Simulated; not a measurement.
# Nb2B3: one candidate of a structure search

Aim: relax a trial structure of Nb2B3 and see where it ends.

Program: an electronic-structure code. Level of theory: DFT PBE, scalar-relativistic, plane waves, PAW. These are calculated values, not measurements.

## Step 1: The structure to begin with

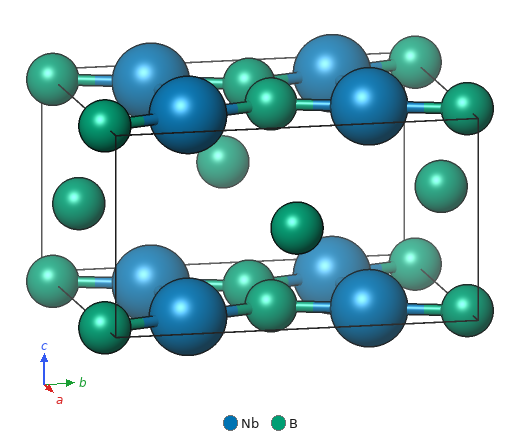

Start, viewed slightly off an axis; niobium blue, boron teal. Atoms on the faces are drawn again on the opposite ones. The cell drawn here is the conventional one.

As a file:

```
Nb B
1.0
     2.70063   -3.04744    0.00000
     2.70063    3.04744    0.00000
     0.00000    0.00000    3.38135
Nb B
2 3
Direct
  0.00000 0.50000 0.00000
  0.50000 0.00000 0.00000
  0.14862 0.14862 0.00000
  0.85138 0.85138 0.00000
  0.50000 0.50000 0.50000
```

A structure generator made this guess: random cell by space group and Wyckoff sites (Cmmm, No. 65). Its size is a rough estimate.

## Step 2: A first look at the guess

input.yaml

```yaml
crystal:
  lattice:
    - [2.70063278, -3.04743816, 0.0]
    - [2.70063278, 3.04743816, 0.0]
    - [0.0, 0.0, 3.38134747]
  atoms:
    - { symbol: Nb, position: [0.0, 0.5, 0.0] }
    - { symbol: Nb, position: [0.5, 0.0, 0.0] }
    - { symbol: B, position: [0.1486171, 0.1486171, 0.0] }
    - { symbol: B, position: [0.8513829, 0.8513829, 0.0] }
    - { symbol: B, position: [0.5, 0.5, 0.5] }
basis:
  ecutwfc: 420
kpoints:
  mp_grid: { grid: [4, 4, 6] }
hamiltonian:
  xc: pbe
scf:
  occupations: { method: gaussian, width: 0.1 }
  lower_state_search: "off"
output:
  forces: true
  stress: true
  eigenvalues: true
```

Command:

```bash
$ dft run input.yaml --threads 1 --pin off --max-ram 2560MiB --backend cpu --events-out ev --progress --plain --runs-dir out
```

Log, cut to the lines that bear on the results:

```text
Warning: RAYON_NUM_THREADS=1 ignored (pool sized by the plan → 1); use --threads N
[...]
Pseudopotentials: kind: paw
Pseudopotential: Nb, paw, valence charge 13, recommended cutoff 420 eV (normal), Nb.paw
Pseudopotential: B, paw, valence charge 3, recommended cutoff 420 eV (normal), B.paw
Functional definition: PBE
[...]
Crystal: 5 atoms, lattice volume = 55.657 Å³
Basis set: ecut = 420 eV, 1093 PW (Γ), exchange–correlation on 60×60×48 points (8 copies of the dense FFT grid, shifted against one another)
Bands: 23, of which v1, the nominal top of the filled ones, is band 18 counted from 1 (17 counted from 0)
Symmetry: 8 space group operations
Space group: Cmmm (ITA 65), of the structure as read, at distance tolerance 3.8e-5 Å
[...]
SCF converged after 7 iterations
Free energy (F): -9554.961891 eV
[...]
E sigma→0 (E₀):  -9554.951273 eV
Entropy (-TS):   -0.021238 eV (-4.248 meV/atom)
Fermi energy:    15.271626 eV
[...]
--- Forces (eV/Å), atoms counted from 1 ---
  atom   1  Nb    -0.00000000     0.00000000     0.00000000
  atom   2  Nb     0.00000000    -0.00000000     0.00000000
  atom   3  B     -9.56482570     0.00000000     0.00000000
  atom   4  B      9.56482570    -0.00000000    -0.00000000
  atom   5  B      0.00000000    -0.00000000     0.00000000
[...]
--- Stress (GPa, compression-positive) ---
       46.864103       0.000000      -0.000000
        0.000000     223.579345      -0.000000
       -0.000000      -0.000000     -12.546843
  P = ⅓ Tr σ = 85.9655 GPa (859.655 kbar)
--- Band table (eV; the first three rows and the last of 28) ---
[... band rows left out ...]
[...]
```

It took 1.8 s on 1 thread of AMD EPYC 7R43 (Zen 3), shared host; peak memory 0.37 GiB.

The probe gives pressure 86.0 GPa, largest force 9.56 eV/Å, gap on this mesh none (metal). A cheap, loose relaxation comes first.

[end of part 1 of 4]
